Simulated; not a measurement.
**Al₄₇CoN₄₈ (charge −1): geometry relaxation (part 1 of 3)**

Al₄₇CoN₄₈ (defect cell, 96 atoms in the cell, total charge −1), computed with DFT, PBEsol, PAW, plane waves.

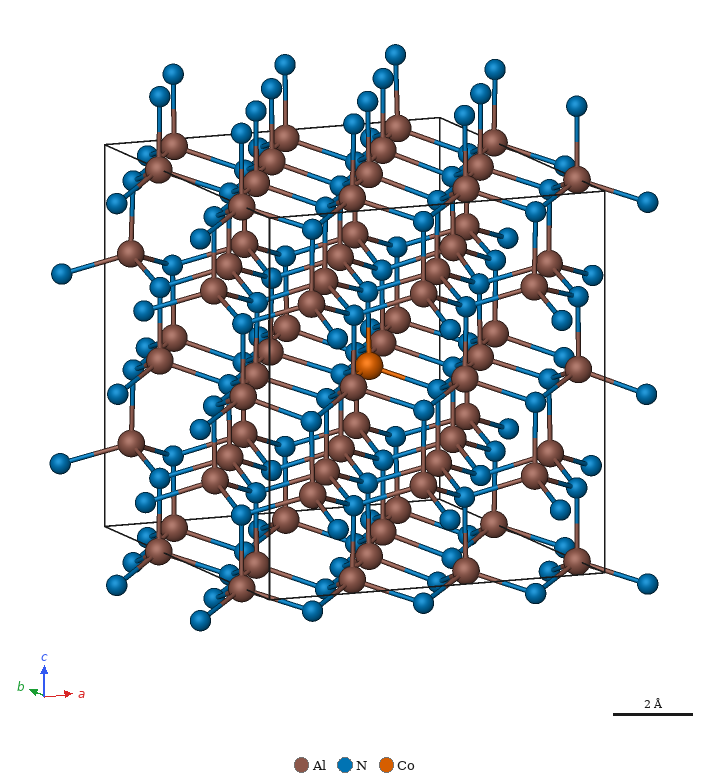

Fig. 1: The structure as given in the input (ball-and-stick view of the cell of the calculation, seen slightly off an axis; bonded neighbours outside the cell are drawn too). Near neighbours in the crystal (not all of them lie inside the picture): Al has 4 N at 1.81 to 1.96 Å; N has 4 Al at 1.81 to 1.96 Å; N has 3 Al at 1.86 to 1.95 Å and 1 Co at 1.86 to 1.94 Å; Co has 4 N at 1.86 to 1.94 Å.

Key numbers

| quantity | value |
| --- | --- |
| outcome | converged |
| electrons treated | 399 |
| free energy | −48040.6479 eV |
| Fermi energy | 9.856 eV |
| net moment of the cell | 3.00 μB |
| largest force (length of the vector) at the end | 0.034 eV/Å |
| hardware | 8 threads of Intel Xeon, 16 GiB of memory available, shared host |
| wall time | 40 s (CPU time 4.9 min) |
| peak memory | 3.2 GiB |

Remarks

The k-point mesh is coarse for a cell of this size, so the results may not be converged.

Input
```yaml
crystal:
  lattice:
    - [9.341448, 0.000000, 0.000000]
    - [0.000000, 10.786575, 0.000000]
    - [0.000000, 0.000000, 9.967057]
  atoms:
    - { symbol: Al, position: [0.168950, 0.081264, 0.246994] }
    - { symbol: Al, position: [0.165651, 0.082251, 0.747507] }
    - { symbol: Al, position: [0.001411, 0.333322, 0.248207] }
    - { symbol: Al, position: [0.998666, 0.335078, 0.745357] }
    - { symbol: Al, position: [0.499534, 0.082068, 0.249171] }
    - { symbol: Al, position: [0.500955, 0.083663, 0.750512] }
    - { symbol: Al, position: [0.334114, 0.335832, 0.246986] }
    - { symbol: Al, position: [0.328467, 0.333910, 0.747071] }
    - { symbol: Al, position: [0.168726, 0.584117, 0.248679] }
    - { symbol: Al, position: [0.164716, 0.583524, 0.749435] }
    - { symbol: Al, position: [0.999139, 0.836403, 0.248773] }
    - { symbol: Al, position: [0.995947, 0.833340, 0.746620] }
    - { symbol: Al, position: [0.833102, 0.086070, 0.248802] }
    - { symbol: Al, position: [0.830301, 0.082491, 0.745443] }
    - { symbol: Al, position: [0.667413, 0.333433, 0.246910] }
    - { symbol: Al, position: [0.662745, 0.334311, 0.748941] }
    - { symbol: Al, position: [0.500310, 0.583249, 0.248462] }
    - { symbol: Al, position: [0.498078, 0.584446, 0.749705] }
    - { symbol: Al, position: [0.333989, 0.834956, 0.249690] }
    - { symbol: Al, position: [0.336090, 0.834638, 0.747369] }
    - { symbol: Al, position: [0.833168, 0.581270, 0.249711] }
    - { symbol: Al, position: [0.834267, 0.580781, 0.752118] }
    - { symbol: Al, position: [0.669235, 0.832857, 0.249642] }
    - { symbol: Al, position: [0.664767, 0.834927, 0.748869] }
    - { symbol: Al, position: [0.003431, 0.166805, 0.500297] }
    - { symbol: Al, position: [0.999744, 0.167873, 0.997546] }
    - { symbol: Al, position: [0.332804, 0.167383, 0.501480] }
    - { symbol: Al, position: [0.329577, 0.168519, 0.996870] }
    - { symbol: Al, position: [0.162510, 0.416533, 0.495552] }
    - { symbol: Al, position: [0.167892, 0.420950, 0.998491] }
    - { symbol: Al, position: [0.000258, 0.665323, 0.498226] }
    - { symbol: Al, position: [0.999363, 0.670295, 0.997687] }
    - { symbol: Al, position: [0.664292, 0.165557, 0.500068] }
    - { symbol: Al, position: [0.668135, 0.166691, 0.996828] }
    - { symbol: Al, position: [0.503053, 0.418490, 0.998335] }
    - { symbol: Al, position: [0.329442, 0.666946, 0.497770] }
    - { symbol: Al, position: [0.335643, 0.667564, 0.995839] }
    - { symbol: Al, position: [0.166069, 0.917354, 0.497584] }
    - { symbol: Al, position: [0.166700, 0.916720, 0.999814] }
    - { symbol: Al, position: [0.833314, 0.416108, 0.496566] }
    - { symbol: Al, position: [0.831578, 0.413749, 0.995326] }
    - { symbol: Al, position: [0.666256, 0.668407, 0.497322] }
    - { symbol: Al, position: [0.666086, 0.667228, 0.002454] }
    - { symbol: Al, position: [0.503376, 0.918070, 0.499122] }
    - { symbol: Al, position: [0.498770, 0.914981, 0.997613] }
    - { symbol: Al, position: [0.832326, 0.918189, 0.497138] }
    - { symbol: Al, position: [0.833572, 0.916789, 0.999376] }
    - { symbol: N, position: [0.998437, 0.166718, 0.190174] }
    - { symbol: N, position: [0.003260, 0.168291, 0.690628] }
    - { symbol: N, position: [0.333284, 0.166335, 0.191082] }
    - { symbol: N, position: [0.333407, 0.165106, 0.690130] }
    - { symbol: N, position: [0.164919, 0.417062, 0.188583] }
    - { symbol: N, position: [0.169866, 0.418756, 0.686277] }
    - { symbol: N, position: [0.000713, 0.666439, 0.189990] }
    - { symbol: N, position: [0.002013, 0.667043, 0.689866] }
    - { symbol: N, position: [0.663287, 0.165703, 0.189949] }
    - { symbol: N, position: [0.669404, 0.168140, 0.687898] }
    - { symbol: N, position: [0.498789, 0.419088, 0.189624] }
    - { symbol: N, position: [0.497167, 0.414712, 0.691991] }
    - { symbol: N, position: [0.332182, 0.662654, 0.187957] }
    - { symbol: N, position: [0.334639, 0.665983, 0.690720] }
    - { symbol: N, position: [0.166663, 0.922743, 0.187501] }
    - { symbol: N, position: [0.163252, 0.920162, 0.687716] }
    - { symbol: N, position: [0.833621, 0.413539, 0.187125] }
    - { symbol: N, position: [0.831293, 0.418710, 0.688209] }
    - { symbol: N, position: [0.667541, 0.667185, 0.189958] }
    - { symbol: N, position: [0.663385, 0.666827, 0.688072] }
    - { symbol: N, position: [0.499188, 0.920328, 0.189357] }
    - { symbol: N, position: [0.497609, 0.915379, 0.689086] }
    - { symbol: N, position: [0.828033, 0.919352, 0.192077] }
    - { symbol: N, position: [0.831065, 0.916043, 0.689206] }
    - { symbol: N, position: [0.164747, 0.081433, 0.440045] }
    - { symbol: N, position: [0.168125, 0.081049, 0.943021] }
    - { symbol: N, position: [0.996971, 0.332898, 0.443936] }
    - { symbol: N, position: [0.999352, 0.334452, 0.939317] }
    - { symbol: N, position: [0.500205, 0.080869, 0.445353] }
    - { symbol: N, position: [0.499629, 0.082102, 0.939965] }
    - { symbol: N, position: [0.334783, 0.333752, 0.439186] }
    - { symbol: N, position: [0.330456, 0.332112, 0.941114] }
    - { symbol: N, position: [0.166165, 0.584460, 0.439271] }
    - { symbol: N, position: [0.168382, 0.584248, 0.941250] }
    - { symbol: N, position: [0.002352, 0.830868, 0.442225] }
    - { symbol: N, position: [0.001887, 0.830450, 0.937515] }
    - { symbol: N, position: [0.834981, 0.083943, 0.441919] }
    - { symbol: N, position: [0.835197, 0.083981, 0.941076] }
    - { symbol: N, position: [0.665519, 0.332298, 0.439754] }
    - { symbol: N, position: [0.665054, 0.332032, 0.934971] }
    - { symbol: N, position: [0.500251, 0.582130, 0.443730] }
    - { symbol: N, position: [0.497302, 0.581754, 0.937118] }
    - { symbol: N, position: [0.332527, 0.835275, 0.437737] }
    - { symbol: N, position: [0.336432, 0.834360, 0.941042] }
    - { symbol: N, position: [0.833920, 0.582466, 0.438348] }
    - { symbol: N, position: [0.831049, 0.582773, 0.937889] }
    - { symbol: N, position: [0.667436, 0.833265, 0.440118] }
    - { symbol: N, position: [0.665957, 0.831680, 0.939806] }
    - { symbol: Co, position: [0.501380, 0.414624, 0.497651], spin: 1 }
  symmetry: { detect: false }
kpoints:
  mp_grid: { grid: [1, 1, 1], shift: [0.25, 0.25, 0.25] }
hamiltonian:
  xc: pbesol
total_charge: -1
magnetization:
  spin_polarized: true
scf:
  occupations: { method: fermi_dirac, width: 0.01 }
relax:
  f_tol: 0.03
  max_steps: 80
  escape_saddle: false
  adjacent_minimum: "off"
output:
  forces: true
  eigenvalues: true
  populations: true
  charged_corrections: { epsilon: 8.5 }
```

Command:
```bash
dft run in.yaml --threads 8 --pin off --max-ram 15200MiB --runs-dir r --events-out ev --progress --plain
```

The program's output
```
Pseudopotentials: kind: paw
Functional definition: PBEsol
  exchange = pbesol_x
  correlation = pbesol_c
Crystal: 96 atoms, lattice volume = 1004.303 Å³
Basis set: ecut = 420 eV, 19611 PW (Γ), exchange–correlation on 128×150×144 points (8 copies of the dense FFT grid, shifted against one another)
Bands: 296, of which v1, the nominal top of the filled ones, is band 200 counted from 1 (199 counted from 0)
Symmetry: 1 space group operations
k-points: 1
Non-local potential: Al, projectors of the file, l = 0: 2, l = 1: 2, l = 2: 1
Non-local potential: N, projectors of the file, l = 0: 2, l = 1: 2, l = 2: 1
Non-local potential: Co, projectors of the file, l = 0: 3, l = 1: 2, l = 2: 3, l = 3: 1
PAW form: soft (Blöchl's): semilocal exchange-correlation on the pseudo side does not see the compensation charge
PAW frozen core: Al, regenerated for the run's functional, and the local potential with it (the file was generated under x = pbe(κ = 0.804, μ = 0.2195149727645171), c = pbe(β = 0.06672455060314922))
PAW frozen core: N, regenerated for the run's functional, and the local potential with it (the file was generated under x = pbe(κ = 0.804, μ = 0.2195149727645171), c = pbe(β = 0.06672455060314922))
PAW frozen core: Co, regenerated for the run's functional, and the local potential with it (the file was generated under x = pbe(κ = 0.804, μ = 0.2195149727645171), c = pbe(β = 0.06672455060314922))
PAW one-centre angular grid: Al, 110 points (default); XC on 64 Gauss nodes
PAW one-centre angular grid: N, 110 points (default); XC on 64 Gauss nodes
PAW one-centre angular grid: Co, 590 points (default); XC on 64 Gauss nodes
Initial density: superposition of atomic densities (chi_scale 0.1, normalization cell, long waves kept (reshape's long-wave potential 0.28 eV rms))
Starting moments: Σ|m| = 1 μB on 1 of 96 sites
Initial wavefunctions: pseudopotential atomic-orbital guess
Functional: x = pbesol(κ = 0.804, μ = 0.12345679012345678), c = pbesol(β = 0.046)
SCF iter   1: F=—  HF=-48107.180274 eV  |F-HF|=—  |Δ(HF+E_count)|=         —  Δρ=7.62e-2 (↑7.62e-2 ↓7.56e-2)  dr2=2.67e2  dr2_m=5.54e-1  M=2.909 μB ∫|m|=2.910 μB  β_m=0.30  ethr=3.10e-3  ⟨swp⟩=6.0  Hψ=2450  notcnv=0  defer=44
preconditioner: auto → Resta (q_TF=auto, 2.339 Å⁻¹)  ε∞=3.8  [insulator: Δε(μ)=0.061 eV  Ē_g=13.954 eV  σ=0.010 eV  W_gap=0.91  n_scr=224 (ndim 8)  ℏωp=23.2 eV  f_vac=0.000  D(μ)=8.72/eV (n_scr^D=28)  ε∞_Penn≈3.8]
spin=Collinear: Resta preconditioning applied to the charge; magnetization (m = ρ↑ − ρ↓) channel mixes plain (no charge-response kernel on spin).
SCF iter   2: F=—  HF=-48056.186753 eV  |F-HF|=—  |Δ(HF+E_count)|=    5.10e1  Δρ=5.49e-2 (↑3.38e-2 ↓5.49e-2)  dr2=6.71e1  dr2_m=2.89e0  M=3.000 μB ∫|m|=3.010 μB  β_m=1.00  ethr=3.10e-3  ⟨swp⟩=3.5  Hψ=1111  notcnv=0  defer=182
SCF iter   3: F=—  HF=-48043.758840 eV  |F-HF|=—  |Δ(HF+E_count)|=    1.24e1  Δρ=2.36e-2 (↑2.27e-2 ↓2.36e-2)  dr2=2.26e1  dr2_m=8.61e-2  M=3.000 μB ∫|m|=3.028 μB  β_m=0.30  ethr=3.10e-3  ⟨swp⟩=3.0  Hψ=1099  notcnv=0  defer=182
SCF iter   4: F=—  HF=-48039.309377 eV  |F-HF|=—  |Δ(HF+E_count)|=    4.45e0  Δρ=1.40e-2 (↑1.34e-2 ↓1.40e-2)  dr2=3.46e0  dr2_m=8.59e-2  M=3.000 μB ∫|m|=3.043 μB  β_m=1.00  ethr=3.10e-3  ⟨swp⟩=3.0  Hψ=974  notcnv=0  defer=183
SCF iter   5: F=—  HF=-48038.739477 eV  |F-HF|=—  |Δ(HF+E_count)|=   5.70e-1  Δρ=5.07e-3 (↑2.37e-3 ↓5.07e-3)  dr2=4.90e-1  dr2_m=2.14e-2  M=3.000 μB ∫|m|=3.037 μB  β_m=1.00  ethr=8.66e-4  ⟨swp⟩=2.0  Hψ=699  notcnv=0  defer=183
SCF iter   6: F=—  HF=-48038.815044 eV  |F-HF|=—  |Δ(HF+E_count)|=   7.56e-2  Δρ=1.25e-3 (↑1.14e-3 ↓1.25e-3)  dr2=4.46e-2  dr2_m=8.92e-4  M=3.000 μB ∫|m|=3.038 μB  β_m=1.00  ethr=1.23e-4  ⟨swp⟩=2.0  Hψ=1084  notcnv=0  defer=183
SCF iter   7: F=—  HF=-48038.880991 eV  |F-HF|=—  |Δ(HF+E_count)|=   6.59e-2  Δρ=4.53e-4 (↑4.53e-4 ↓4.23e-4)  dr2=6.04e-3  dr2_m=1.29e-4  M=3.000 μB ∫|m|=3.039 μB  β_m=0.30  ethr=1.12e-5  ⟨swp⟩=3.5  Hψ=828  notcnv=0  defer=183
Mixer restart at iter 7: flushing history
spin-set hold released at iteration 7 (site moments contracting): the magnetisation degrees of freedom join the quasi-Newton model from the next iteration; the mixer history was flushed
SCF iter   8: F=—  HF=-48038.921232 eV  |F-HF|=—  |Δ(HF+E_count)|=   4.02e-2  Δρ=3.85e-4 (↑3.28e-4 ↓3.85e-4)  dr2=1.24e-3  dr2_m=8.34e-4  M=3.000 μB ∫|m|=3.041 μB  β_m=0.65  ethr=1.51e-6  ⟨swp⟩=2.0  Hψ=1084  notcnv=0  defer=183
SCF iter   9: F=—  HF=-48038.978502 eV  |F-HF|=—  |Δ(HF+E_count)|=   5.73e-2  Δρ=1.89e-3 (↑1.89e-3 ↓1.74e-3)  dr2=9.08e-2  dr2_m=3.96e-4  M=3.000 μB ∫|m|=3.043 μB  β_m=0.48  ethr=3.10e-7  ⟨swp⟩=4.0  Hψ=1227  notcnv=0  defer=183
SCF iter  10: F=—  HF=-48038.965906 eV  |F-HF|=—  |Δ(HF+E_count)|=   1.26e-2  Δρ=5.87e-4 (↑2.09e-4 ↓5.87e-4)  dr2=1.55e-3  dr2_m=1.42e-3  M=3.000 μB ∫|m|=3.044 μB  β_m=0.61  ethr=3.10e-7  ⟨swp⟩=3.0  Hψ=1493  notcnv=0  defer=183
SCF iter  11: F=—  HF=-48038.966500 eV  |F-HF|=—  |Δ(HF+E_count)|=   5.94e-4  Δρ=1.12e-4 (↑8.17e-5 ↓1.12e-4)  dr2=7.77e-5  dr2_m=7.15e-5  M=3.000 μB ∫|m|=3.043 μB  β_m=0.62  ethr=3.10e-7  ⟨swp⟩=2.5  Hψ=814  notcnv=0  defer=183
SCF iter  12: F=-48038.966497 eV  HF=-48038.966500 eV  |F-HF|=2.66e-6  |Δ(HF+E_count)|=   5.71e-7  Δρ=1.56e-5 (↑1.56e-5 ↓1.08e-5)  dr2=4.96e-6  dr2_m=3.42e-7  M=3.000 μB ∫|m|=3.043 μB  ethr=5.64e-9  ⟨swp⟩=17.0  Hψ=4110  notcnv=0
SCF 1 converged in 12 iterations: F = -48038.966497 eV  dr2 = 4.96e-6
  greatest PAW one-centre occupation: 1.003 electrons in one spin orbital (limit 2), on the Co atom at site 95 (counted from 0), in its partial waves of l = 1
relax step   1: F+E_penalty+E_count = -48038.96649688 eV  Δ(F+E_penalty+E_count) = +0.000e0 eV  max|allowed force component| = 2.276e0 eV/Å  Δτ_max = 0.0000 Å  (12 SCF iters, dr2 threshold 2.25e-5 eV, accepted)
Initial density: handed on by an earlier stage of this run
Starting moments: Σ|m| = 1 μB on 1 of 96 sites; this step starts from the density that it was given
Initial wavefunctions: those handed on with the density
iter 1 solved again at ethr=5.54e-5 eV; its pass at ethr=3.10e-3 eV (dr2=2.21e-1 eV) is discarded
SCF iter   1: F=—  HF=-48040.171142 eV  |F-HF|=—  |Δ(HF+E_count)|=         —  Δρ=2.47e-3 (↑2.17e-3 ↓2.47e-3)  dr2=2.25e-1  dr2_m=1.29e-2  M=3.000 μB ∫|m|=3.042 μB  β_m=0.30  ethr=5.54e-5  ⟨swp⟩=2.0  Hψ=1756  notcnv=0  defer=180
preconditioner: auto → Resta (q_TF=auto, 2.339 Å⁻¹)  ε∞=4.2  [insulator: Δε(μ)=1.031 eV  Ē_g=12.854 eV  σ=0.010 eV  W_gap=1.00  n_scr=224 (ndim 8)  ℏωp=23.2 eV  f_vac=0.000  D(μ)=0.00/eV (n_scr^D=0)  ε∞_Penn≈4.2]
spin=Collinear: Resta preconditioning applied to the charge; magnetization (m = ρ↑ − ρ↓) channel mixes plain (no charge-response kernel on spin).
SCF iter   2: F=—  HF=-48040.134649 eV  |F-HF|=—  |Δ(HF+E_count)|=   3.65e-2  Δρ=1.62e-3 (↑1.62e-3 ↓1.46e-3)  dr2=9.13e-2  dr2_m=5.27e-3  M=3.000 μB ∫|m|=3.041 μB  β_m=0.50  ethr=5.54e-5  ⟨swp⟩=2.0  Hψ=432  notcnv=0  defer=180
SCF iter   3: F=—  HF=-48040.118237 eV  |F-HF|=—  |Δ(HF+E_count)|=   1.64e-2  Δρ=1.83e-3 (↑1.28e-3 ↓1.83e-3)  dr2=7.34e-2  dr2_m=1.43e-3  M=3.000 μB ∫|m|=3.042 μB  β_m=0.40  ethr=2.29e-5  ⟨swp⟩=2.5  Hψ=1097  notcnv=0  defer=180
SCF iter   4: F=—  HF=-48040.107205 eV  |F-HF|=—  |Δ(HF+E_count)|=   1.10e-2  Δρ=2.52e-4 (↑2.08e-4 ↓2.52e-4)  dr2=1.89e-3  dr2_m=4.28e-5  M=3.000 μB ∫|m|=3.041 μB  β_m=0.48  ethr=1.84e-5  ⟨swp⟩=2.5  Hψ=827  notcnv=0  defer=180
SCF iter   5: F=—  HF=-48040.106912 eV  |F-HF|=—  |Δ(HF+E_count)|=   2.93e-4  Δρ=9.24e-5 (↑8.11e-5 ↓9.24e-5)  dr2=3.01e-4  dr2_m=5.24e-6  M=3.000 μB ∫|m|=3.041 μB  β_m=0.67  ethr=4.74e-7  ⟨swp⟩=2.0  Hψ=692  notcnv=0  defer=180
SCF 2 converged in 6 iterations: F = -48040.106861 eV  dr2 = 1.35e-5
relax step   2: F+E_penalty+E_count = -48040.10686051 eV  Δ(F+E_penalty+E_count) = -1.140e0 eV  max|allowed force component| = 1.278e0 eV/Å  Δτ_max = 0.0582 Å  (6 SCF iters, dr2 threshold 1.00e-4 eV, accepted)
```
